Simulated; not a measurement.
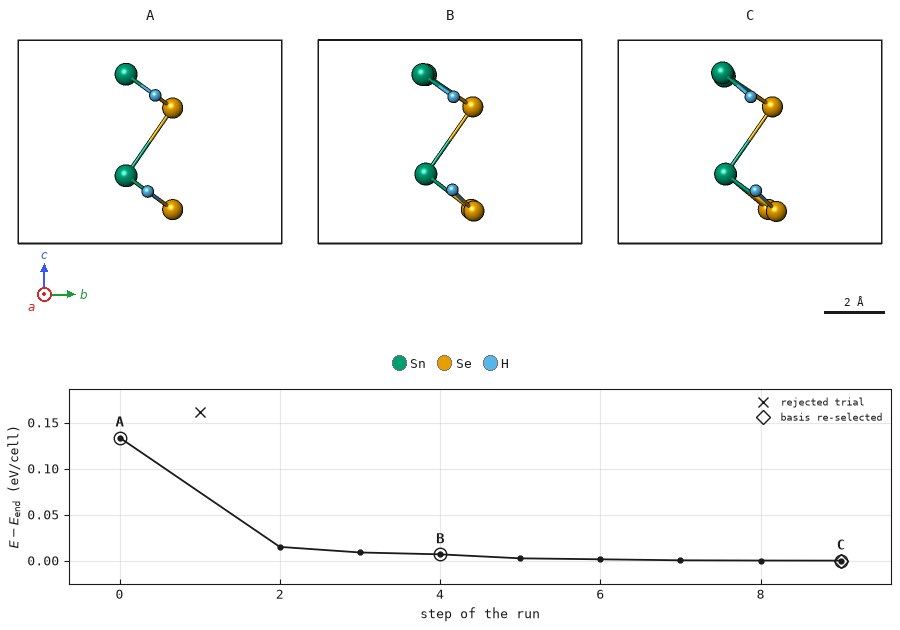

Frames of a relaxation of a wire of composition Sn5H4Se5, marked on the history of the run. A ball-and-stick model of the cell of the calculation, with the vacuum cut short, seen along the a axis.

Case: armchair ribbon, 5 formula units a period, edges capped with H.

The calculation used DFT PBE, scalar-relativistic, plane waves, PAW. Settings: plane-wave cutoff 420 eV; k-point mesh 1 × 1 × 5; occupations gaussian; smearing width 0.05 eV; no spin polarisation; cell relaxed at fixed a, b, alpha, beta, gamma; force threshold 0.02 eV/Å; at most 45 steps.

Describe the path.

Answer. After 7 accepted moves (9 points after the start) the energy has fallen by 0.134 eV per cell of the calculation. The largest force component goes from 0.87 to 0.013 eV/Å. The line search rejected the trial step at point 1 of the run. The SCF was repeated once at an unchanged geometry on a basis and grid sized afresh for the cell, which shifted the energy by 0.1 meV per cell of the calculation at most. The largest moves relative to the centre of the atoms, 0.27 Å, are those of H atoms. Largest moves by element: H 0.27 Å, Se 0.15 Å, Sn 0.14 Å. Along the periodic axis the drawn cell goes c 6.780 → 6.789 Å (+0.1 %). Among the contacts that change: H–Sn 1.720 → 1.795 Å, Se–Sn 2.743 → 2.813 Å, Se–Sn 2.743 → 2.780 Å, H–Se 1.470 → 1.486 Å. Bond angles that change, for instance: Se–Sn–Se 91.0° → 86.1°, Sn–Se–Sn 91.0° → 95.3°, Sn–Se–Sn 91.0° → 87.4°. From step 0 to 4: H atoms move most (0.17 Å), energy −0.127 eV per cell of the calculation. From step 4 to 9: H atoms move most (0.12 Å), energy −6.8 meV per cell of the calculation.

Timing: the PBE cell relaxation behind this (14 atoms in its input) took 2.2 min of wall time on 4 threads of Arm Neoverse V2, with a peak memory of 2.1 GiB. Command: `dft run input.yaml --threads 4 --pin off --max-ram 11264MiB --backend cpu --events-out ev --progress --plain --runs-dir out`. The host was shared, so the time is rough. The program was a development build.
